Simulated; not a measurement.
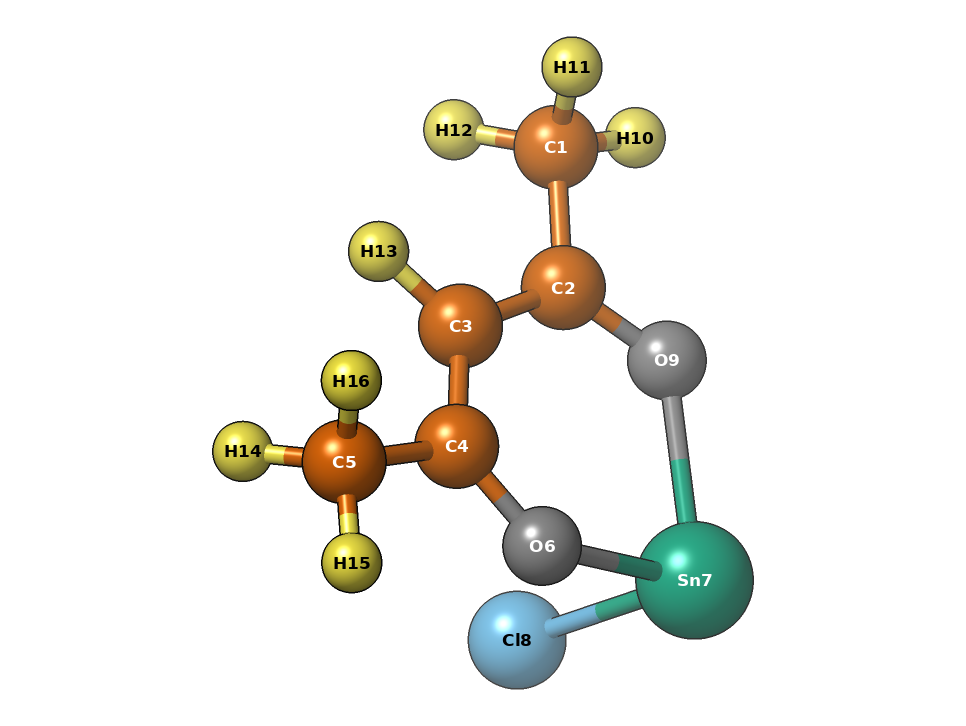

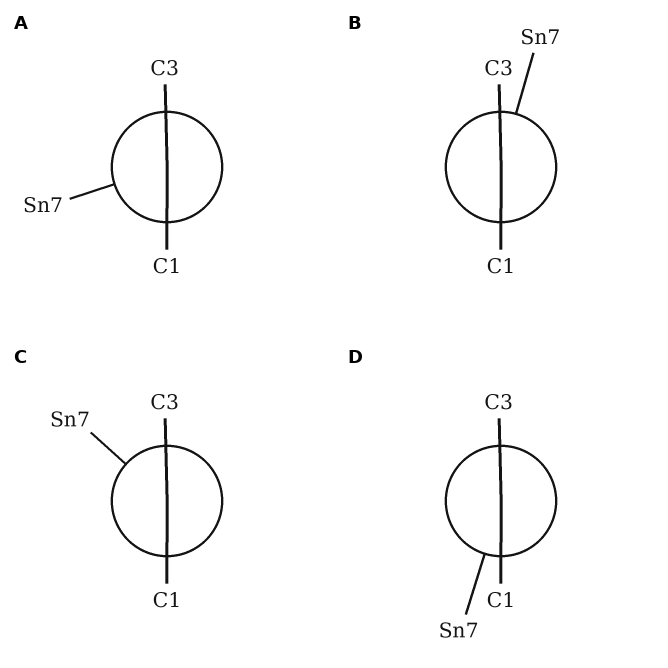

Distant atoms are faded towards the background colour. Bonds that would overlap in a projection are set slightly apart. The geometry was computed by an optimisation with PBE-D4/def2-SVP. No frequency run is at hand to confirm it as a minimum.

### Which Newman projection shows the view along C2–O9, with C2 in front?

B. The torsion angle C1–C2–O9–Sn7 is −168°, antiperiplanar (anti).

Cost: the run behind this (16 atoms in its input) took 53 s (wall time) on one NVIDIA H100 GPU, with 5 threads of AMD EPYC 7R13. The host and GPU were shared with other jobs. The program was a development build.
